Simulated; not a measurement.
# Structure: Honeycomb BP bilayer

Honeycomb BP bilayer; a = 3.202 Å in the plane. The picture shows the structure after relaxing cell and atoms with PBE with D3(BJ) dispersion.

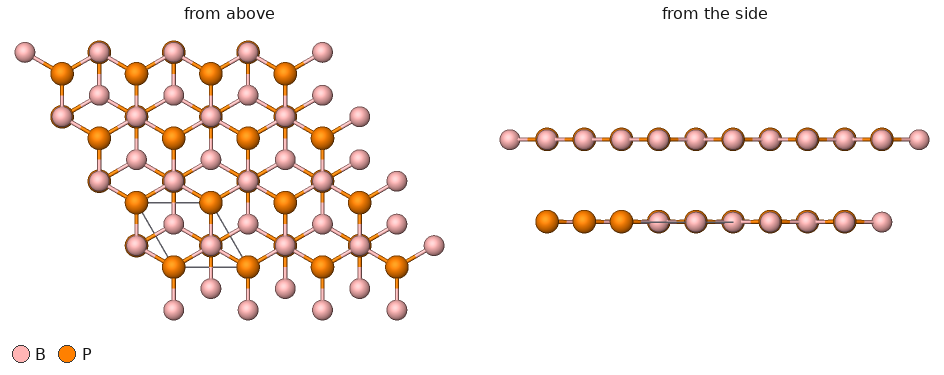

Two layers lie on one another. The gap between them, from the highest nuclei of one to the lowest of the next, measures 3.53 Å, and no bonds cross it. Atoms on its two sides lie straight above one another. Each B has three P neighbours, 1.85 Å away, in a flat triangle. Each P has three B neighbours, 1.85 Å away, in a flat triangle.

Cost of the run (cell relaxation, PBE-D3(BJ), BP, 4 atoms, k-mesh 12×12×1, cutoff 420 eV): 11 s of wall time on 4 threads of Arm Neoverse V2, shared host.
